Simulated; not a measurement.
# r2SCAN/STO-3G run of S2F2 (Difluorodisulfane)

Aim: the electronic atomisation energy of S2F2 (Difluorodisulfane) at r2SCAN/STO-3G, from 3 runs. 

The calculation is run with an electronic-structure code.

## Step 1: The molecule

The species is S2F2 (4 atoms), meant as a singlet with charge 0. As SMILES, `FSSF`. The shape is that of a PBE0-D4/def2-TZVP optimisation.

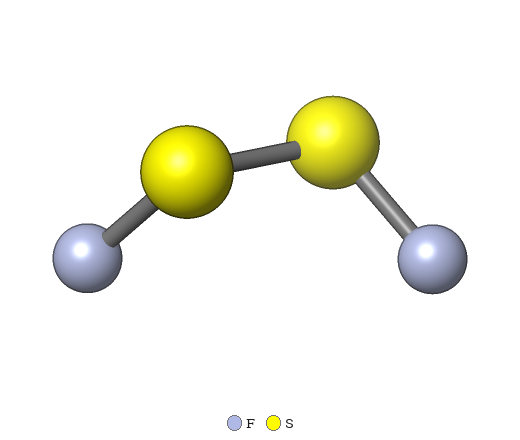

Viewed from a chosen angle; fluorine light blue, sulfur yellow.

## Step 2: A single-point energy at r2SCAN/STO-3G

Input file input.yaml:

```yaml
crystal:
  periodic: [false, false, false]
  atoms:
    - symbol: F
      position_ang: [-1.783750, -0.199930, -0.621590]
    - symbol: S
      position_ang: [-0.467670, 0.764150, -0.632370]
    - symbol: S
      position_ang: [1.044990, -0.276390, -0.184720]
    - symbol: F
      position_ang: [1.206410, -0.287820, 1.438680]
basis:
  gaussian:
    orbitals: STO-3G
magnetization:
  spin_polarized: false
  initial_magnetization: 0
hamiltonian:
  xc: {name: r2SCAN}
accuracy: high
```

On the command line:

```bash
dft run input.yaml --threads 1 --pin off --max-ram 3480MiB --events-out events.jsonl --progress --plain --runs-dir runs
```

The log of the run:

```text
Warning: RAYON_NUM_THREADS=1 ignored (pool sized by the plan → 1); use --threads N
Functional definition: r2SCAN
  name "r2SCAN"
  parameter k0 = 0.174
  parameter k1 = 0.065
  parameter a1 = 4.9479
  exchange = r2scan_x(k0 = k0, k1 = k1, a1 = a1)
  correlation = r2scan_c
522 factors; integrals over basis functions are off by at most 2.6e-8 eV
mean field evaluation 1: about -26779.6089 eV, gradient 1.6e1 eV
mean field evaluation 2: about -26777.1683 eV, gradient 3.2e1 eV
mean field evaluation 4: about -26780.7409 eV, gradient 2.2e-1 eV
mean field evaluation 8: about -26780.6911 eV, gradient 2.0e-3 eV
mean field evaluation 16: about -26780.6911 eV, gradient 3.4e-8 eV
mean field -26780.69106953 eV, -984.1722442007 hartree, gradient 2.5e-8 eV, S^2 0.000000; 0 other end points of the search recorded, 0 dependent functions left out
reference -26780.69106972 eV, -984.1722442078 hartree; 25, 25 occupied and 3, 3 virtual orbitals, 522 factors
Total energy: -26780.69106972 eV, -984.1722442078 hartree
```

Wall time 3.3 s (1 thread of Arm Neoverse V2, shared host); peak memory 0.15 GiB.

## Step 3: The F atom, same level

Input file input.yaml:

```yaml
crystal:
  periodic: [false, false, false]
  atoms:
    - {symbol: F, position_ang: [0.000000, 0.000000, 0.000000]}
basis:
  gaussian: {orbitals: STO-3G}
magnetization: {spin_polarized: true, initial_magnetization: 1}
hamiltonian: {xc: {name: r2SCAN}}
accuracy: high
```

Run the same way, it converges to -98.25342 Eh (log not shown).

## Step 4: The S atom, same level

Input file run.yaml:

```yaml
crystal:
  periodic: [false, false, false]
  atoms:
    - {symbol: S, position_ang: [0.000000, 0.000000, 0.000000]}
basis:
  gaussian: {orbitals: STO-3G}
magnetization: {spin_polarized: true, initial_magnetization: 2}
hamiltonian: {xc: r2scan}
accuracy: high
```

Run the same way, it converges to -393.65620 Eh (log not shown).

## Step 5: Summary of results

Level: r2SCAN/STO-3G.

| quantity | value |
| --- | --- |
| molecule: total energy | -984.17224 Eh |
| F atom: total energy | -98.25342 Eh |
| F atom: ⟨S²⟩ | 0.750 |
| S atom: total energy | -393.65620 Eh |
| S atom: ⟨S²⟩ | 2.000 |
| electronic atomisation energy | 9.606 eV |

What this shows: Taking the molecule apart into free atoms costs 9.61 eV (927 kJ/mol), before zero-point energy and without spin-orbit coupling. In a minimal basis such a difference can be off by several eV, whatever the method.
